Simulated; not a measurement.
# Atoms in NaCl

NaCl, hexagonal, space group P6₃/mmc (No. 194), a = 3.885 Å and c = 6.748 Å. This is the relaxed structure, by PBEsol.

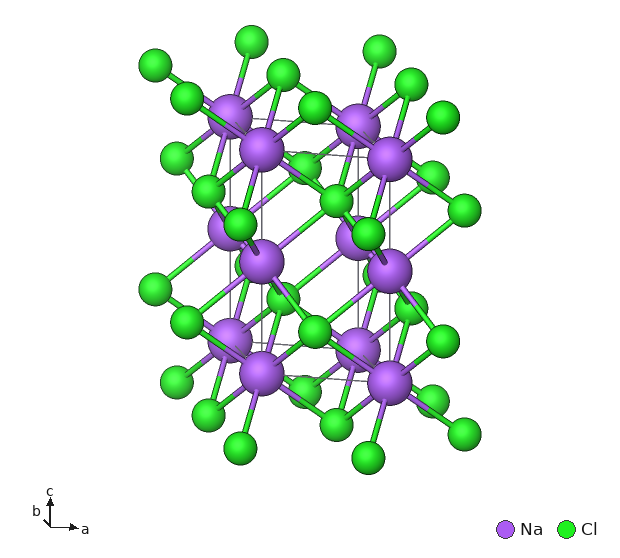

Thin lines mark the conventional cell. Atoms beyond the cell are drawn where they complete the neighbours of those inside.

**By how many Cl atoms is Na surrounded, and in which shape?** Six Cl, at the corners of an octahedron, 2.81 Å away.

**And seen from Cl: to which atoms is it bound?** To six Na.

**Which formula do these two numbers give?** Each Na has 6 bonds to Cl and each Cl has 6 to Na, so there is 6/6 = 1 Cl for each Na: NaCl.

This arrangement was built for the calculation; it isn't taken from a measured crystal.

The run (cell relaxation, PBEsol, NaCl, 4 atoms, k-mesh 6×6×4, cutoff 420 eV) took 1.5 s on 4 threads of Arm Neoverse V2, shared host.
